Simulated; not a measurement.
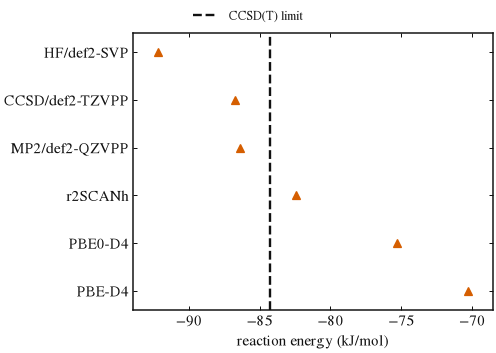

Electronic reaction energy of CH₅BOSi ([SiH3]C1BO1) + CH₂F₂O (OC(F)F) → CH₄F₂OSi (FC(F)O[SiH3]) + CH₃BO (B1CO1) (SMILES in brackets) at several levels (functionals in def2-TZVPP unless a basis is named), isolated molecules at PBE0-D4 triple-zeta geometries, minima by their frequencies, no zero-point or thermal terms. The line is frozen-core CCSD(T) at the basis limit (MP2 extrapolated from triple and quadruple zeta, plus CCSD(T) less MP2 in a smaller set). No dispersion term is added to r2SCANh. The distance of HF/def2-SVP, CCSD/def2-TZVPP and MP2/def2-QZVPP to the limit includes basis error.

> Which level comes closest to the line (CCSD(T) limit), and which misses most?

Closest r2SCANh (−82.4 kJ/mol), against −84.2 kJ/mol; farthest PBE-D4 (−70.3 kJ/mol).

> Give the values.

```
          level  kJ/mol  less CCSD(T) limit
    HF/def2-SVP   −92.2                −8.0
CCSD/def2-TZVPP   −86.7                −2.5
 MP2/def2-QZVPP   −86.4                −2.1
        r2SCANh   −82.4                 1.8
        PBE0-D4   −75.3                 9.0
         PBE-D4   −70.3                14.0
  CCSD(T) limit   −84.2                 0.0
```

Known limits of this run: one conformer of each flexible molecule.
